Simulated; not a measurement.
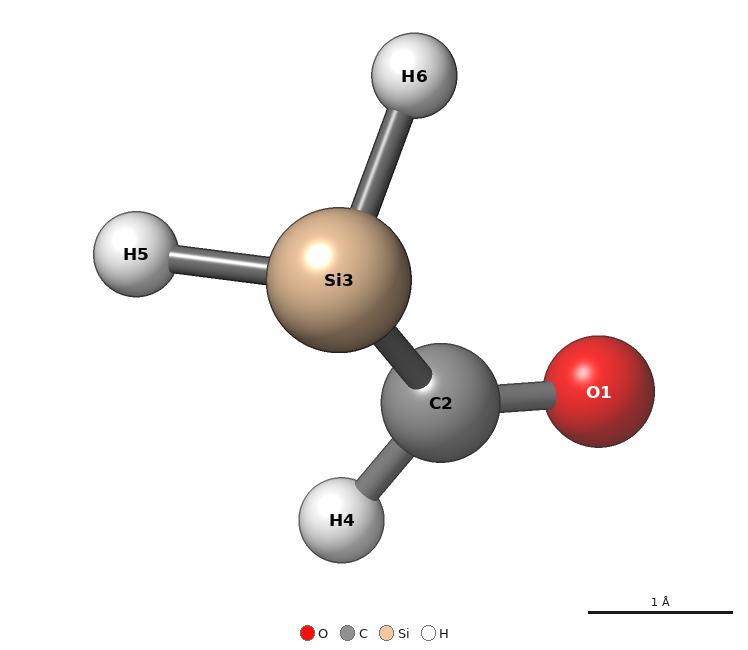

Orthographic view with a scale bar. The species has charge −1 and is a spin singlet. The computed structure is the end point of a PBE0-D4/def2-TZVPD optimisation. No frequency run is at hand to confirm it as a minimum.

Reconstruct the coordinates (Å) as seen: x to the right, y up, z towards the viewer, origin at the mean of the atomic positions.

```xyz
6
CH3OSi
O    1.53  -0.49  -1.03
C    0.43  -0.57  -0.50
Si  -0.28   0.28   1.05
H   -0.26  -1.39  -0.88
H   -1.68   0.46   0.48
H    0.25   1.70   0.88
```

The PBE0-D4/def2-TZVPD relaxation behind this (6 atoms in its input) took 29 s of wall time on 2 threads of Arm Neoverse V1. The host was shared with other jobs. The program was a development build.
